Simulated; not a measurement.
# LaSb: single-point calculation

System: LaSb (2 atoms in the cell).
Method: DFT PBE, scalar-relativistic, plane waves, PAW, no spin polarisation.

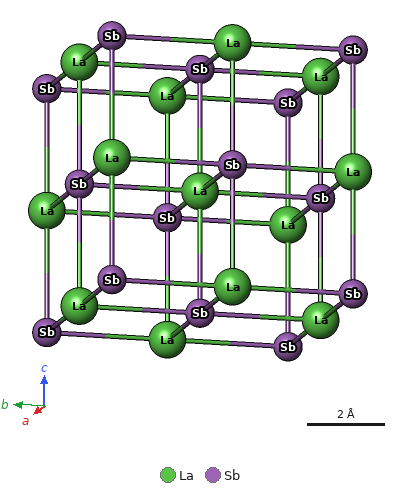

*The input geometry (ball-and-stick view of the cell 4 times as large as that of the calculation, set on its symmetry axes, seen at an oblique angle).*

## Input
```yaml
crystal:
  lattice:
    - [0.0, 3.2557799234, 3.2557799234]
    - [3.2557799234, 0.0, 3.2557799234]
    - [3.2557799234, 3.2557799234, 0.0]
  atoms:
    - { symbol: La, position: [0.5, 0.5, 0.5] }
    - { symbol: Sb, position: [0.0, 0.0, 0.0] }
basis:
  ecutwfc: 420
  ecutrho_ratio: 4
kpoints:
  mp_grid: { grid: [10, 10, 10] }
hamiltonian:
  xc: pbe
scf:
  occupations: { method: gaussian, width: 0.05 }
output:
  forces: true
  stress: true
  eigenvalues: true
```

Machine: 8 threads of Intel Xeon @ 2.50GHz (Skylake/Cascade Lake), 32 GiB of memory available, shared host.

Launched with:
```bash
dft run input.yaml --threads 8 --pin off --max-ram 15360MiB --backend cpu --events-out ev --progress --plain --runs-dir out
```

## Output
```
Engine: dft, x86_64-unknown-linux-gnu
Pseudopotentials: kind: paw
Pseudopotential: La, paw, valence charge 11, recommended cutoff 420 eV (normal), La.paw
Pseudopotential: Sb, paw, valence charge 15, recommended cutoff 420 eV (normal), Sb.paw
Functional definition: PBE
  parameter kappa = 0.804
  parameter beta = 0.06672455060314922
  exchange = pbe_x(kappa = kappa, mu = beta*pi^2/3)
  correlation = pbe_c(beta = beta)
Crystal: 2 atoms, lattice volume = 69.023 Å³
Basis set: ecut = 420 eV, 1363 PW (Γ), exchange–correlation on 64×64×64 points (8 copies of the dense FFT grid, shifted against one another)
Bands: 17, of which v1, the nominal top of the filled ones, is band 13 counted from 1 (12 counted from 0)
Symmetry: 48 space group operations
Space group: Fm-3m (ITA 225), of the structure as read, at distance tolerance 4.1e-5 Å
k-points: 47 of 1000
Non-local potential: La, projectors of the file, l = 0: 3, l = 1: 2, l = 2: 2, l = 3: 3
Non-local potential: Sb, projectors of the file, l = 0: 2, l = 1: 2, l = 2: 2, l = 3: 2
PAW form: soft (Blöchl's): semilocal exchange-correlation on the pseudo side does not see the compensation charge
PAW one-centre angular grid: La, 590 points (default); XC on 64 Gauss nodes
PAW one-centre angular grid: Sb, 590 points (default); XC on 64 Gauss nodes
Initial density: superposition of atomic densities (neutral atoms: chi_scale 0, normalization atom), corrected by the library's trained network
Initial wavefunctions: pseudopotential atomic-orbital guess
Functional: x = pbe(κ = 0.804, μ = 0.2195149727645171), c = pbe(β = 0.06672455060314922)
SCF iter   1: F=—  HF=-12737.134849 eV  |F-HF|=—  |Δ(HF+E_count)|=         —  Δρ=1.38e-3  dr2=2.70e-3  ethr=1.77e-3  ⟨swp⟩=5.3  Hψ=3615  notcnv=0
preconditioner: auto → none  [insulator: Δε(μ)=0.168 eV  Ē_g=10.616 eV  σ=0.050 eV  W_gap=0.50  n_scr=14 (ndim 8)  ℏωp=16.7 eV  f_vac=0.000  D(μ)=0.27/eV (n_scr^D=0)  ε∞_Penn≈3.5]
SCF iter   2: F=—  HF=-12737.133835 eV  |F-HF|=—  |Δ(HF+E_count)|=   1.01e-3  Δρ=1.01e-3  dr2=1.44e-3  ethr=1.04e-5  ⟨swp⟩=2.7  Hψ=2110  notcnv=0
SCF iter   3: F=—  HF=-12737.133423 eV  |F-HF|=—  |Δ(HF+E_count)|=   4.12e-4  Δρ=3.82e-4  dr2=6.98e-5  ethr=5.52e-6  ⟨swp⟩=2.9  Hψ=1535  notcnv=0
SCF iter   4: F=—  HF=-12737.133506 eV  |F-HF|=—  |Δ(HF+E_count)|=   8.33e-5  Δρ=2.10e-4  dr2=5.28e-5  ethr=2.69e-7  ⟨swp⟩=2.7  Hψ=1717  notcnv=0
SCF iter   5: F=—  HF=-12737.133488 eV  |F-HF|=—  |Δ(HF+E_count)|=   1.83e-5  Δρ=8.17e-5  dr2=8.42e-6  ethr=2.03e-7  ⟨swp⟩=2.7  Hψ=1262  notcnv=0
SCF iter   6: F=—  HF=-12737.133485 eV  |F-HF|=—  |Δ(HF+E_count)|=   2.70e-6  Δρ=2.92e-5  dr2=8.19e-7  ethr=3.24e-8  ⟨swp⟩=2.1  Hψ=1047  notcnv=0
SCF iter   7: F=—  HF=-12737.133485 eV  |F-HF|=—  |Δ(HF+E_count)|=   2.67e-7  Δρ=1.13e-5  dr2=1.25e-7  ethr=3.15e-9  ⟨swp⟩=2.7  Hψ=1266  notcnv=0
SCF iter   8: F=-12737.133485 eV  HF=-12737.133485 eV  |F-HF|=8.15e-10  |Δ(HF+E_count)|=   4.74e-8  Δρ=9.57e-7  dr2=8.70e-10  ethr=3.85e-10  ⟨swp⟩=5.1  Hψ=3033  notcnv=0
SCF 1 converged in 8 iterations: F = -12737.133485 eV  dr2 = 8.70e-10
  greatest PAW one-centre occupation: 0.995 electrons in one spin orbital (limit 2), on the Sb atom at site 1 (counted from 0), in its partial waves of l = 2
```

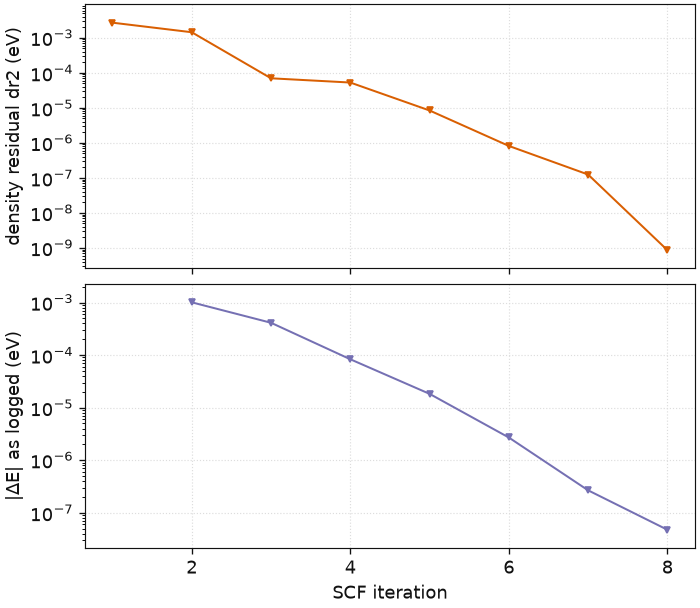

*Convergence of the self-consistent field: density residual dr2 and size of the energy change against the SCF iteration.*

The residual falls at every step.

```
SCF converged after 8 iterations
Free energy (F): -12737.133485 eV
Harris-Foulkes:  -12737.133485 eV  (|F-HF|=8.15e-10)
Internal energy: -12737.133144 eV  (E = F + TS)
E sigma→0 (E₀):  -12737.133314 eV
Entropy (-TS):   -0.000340 eV (-0.170 meV/atom)
Fermi energy:    9.512733 eV
--- Per-component energies (eV) ---
  E_band       = -216.385291
  E_kinetic    = 399.075543
  E_local      = -2075.053056  (includes V_loc(G=0)·N_el)
  E_nonlocal   = 459.007067
  E_hartree    = 902.910024
  E_xc         = -277.834730
  E_vxc        = -243.948013  (∫ρ·V_xc dr)
  E_paw        = -9993.577081  (= ΣΔE_a)
  E_vpaw       = -561.285490  (= ΣTr[D̂ρ^β])
  E_aug_tail   = -0.000002  (compensation charges beyond the density's cutoff)
  E_ewald      = -2151.660910
  E_smearing   = -0.000340  (= −TS)
  E_closure    = -0.000000  (closes the sum)
  Σ components = -12737.133485   (vs F -12737.133485, Δ=0.00e0)
--- Forces (eV/Å), atoms counted from 1 ---
  atom   1  La     0.00000000    -0.00000000     0.00000000
  atom   2  Sb    -0.00000000    -0.00000000     0.00000000
  max |Σ_I F_I| component: 6.44e-30 eV/Å
--- Stress (GPa, compression-positive) ---
        0.929785       0.000000       0.000000
       -0.000000       0.929785      -0.000000
        0.000000      -0.000000       0.929785
  P = ⅓ Tr σ = 0.9298 GPa (9.298 kbar)
--- Band table (eV; the first three rows and the last of 47) ---
  k-point 0: bands = ["-23.0221", "-18.1199", "-18.1199", "-18.0927", "-18.0927", "-18.0927", "-6.6376", "-6.6376", "-6.6376", "0.6103", "9.7197", "9.7197", "9.7197", "10.8156", "10.8156", "10.8156", "11.4224"]
  k-point 1: bands = ["-23.0204", "-18.1201", "-18.1201", "-18.0926", "-18.0925", "-18.0925", "-6.6709", "-6.6381", "-6.6381", "0.7154", "9.1830", "9.3896", "9.3896", "10.8492", "10.9300", "10.9300", "11.5217"]
  k-point 2: bands = ["-23.0161", "-18.1205", "-18.1205", "-18.0925", "-18.0921", "-18.0921", "-6.7557", "-6.6394", "-6.6394", "1.0021", "8.1999", "8.8159", "8.8159", "10.8897", "11.1726", "11.1726", "11.6516"]
  k-point 46: bands = ["-23.0022", "-18.1202", "-18.1138", "-18.0923", "-18.0911", "-18.0897", "-6.8238", "-6.7803", "-6.7421", "1.4291", "7.8991", "8.0768", "8.2580", "10.9143", "11.3972", "11.6189", "11.6369"]
```

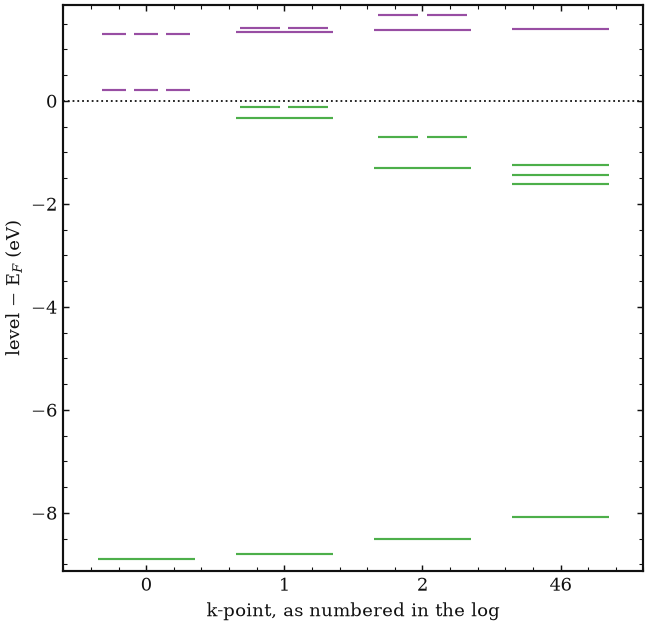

*Kohn–Sham levels near the Fermi level (dotted) at the few k-points that the log prints; levels within 0.02 eV of each other stand side by side.*

The system is metallic on the full mesh.

## Results in brief

```csv
quantity,value
outcome,converged
space group (tolerance 0.01 Å),Fm-3m (225)
electrons treated,26
free energy,−12737.1335 eV
Fermi energy,9.513 eV
gap on the k-point mesh,none (metallic)
pressure,0.93 GPa
largest force (length of the vector),under 0.001 eV/Å
wall time,0.94 s (CPU time 5.2 s)
peak memory,0.53 GiB
```
